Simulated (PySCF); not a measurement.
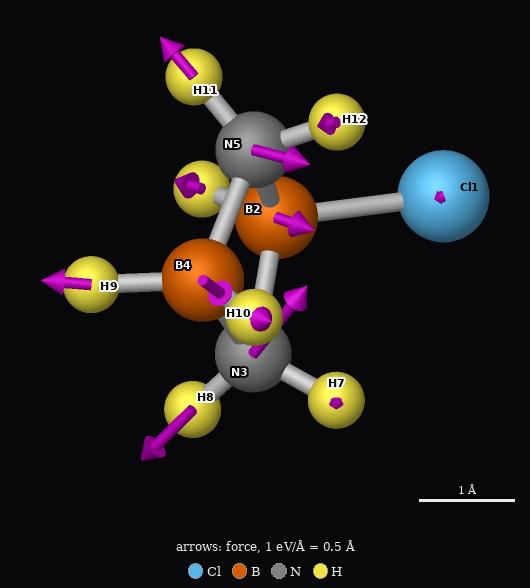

Starting geometry of B₂N₂H₇Cl with the computed forces as purple arrows. A ball-and-stick model, seen from a free direction.

The start comes from GFN2-xTB. Its atoms were then displaced at random by about 0.01 Å.

These are results of PBE0-D3(BJ)/def2-SVP geometry optimisation, gas phase in PySCF 2.14.0, density-fitted response routines, not measurements. 

Q: What follows when this structure is relaxed?

A: It isn't relaxed: the largest force vector, on an N atom, is 2.20 eV/Å. The final displacements follow the starting forces only in part (cosine between the two patterns 0.52). The atom that moves furthest after the best rigid fit is an H atom (0.055 Å). By element the largest moves are H 0.055 Å, B 0.035 Å, N 0.025 Å, Cl 0.016 Å. Some distances before and after: B–H 1.173 → 1.215 Å, H–N 0.981 → 1.016 Å, B–N 1.636 → 1.602 Å, B–N 1.580 → 1.602 Å. Bond angles that change, for instance: B–N–H 111.9° → 114.7°, B–N–H 117.9° → 115.3°, H–N–H 110.8° → 108.6°. After 4 geometry steps the energy has fallen by 2.93 kcal/mol.

Timing: the PBE0-D3(BJ)/def2-SVP geometry optimisation behind this (12 atoms in its input) took 20 s of wall time on one thread of Arm Neoverse V2, with a peak memory of 0.46 GiB. The host was shared with other jobs.
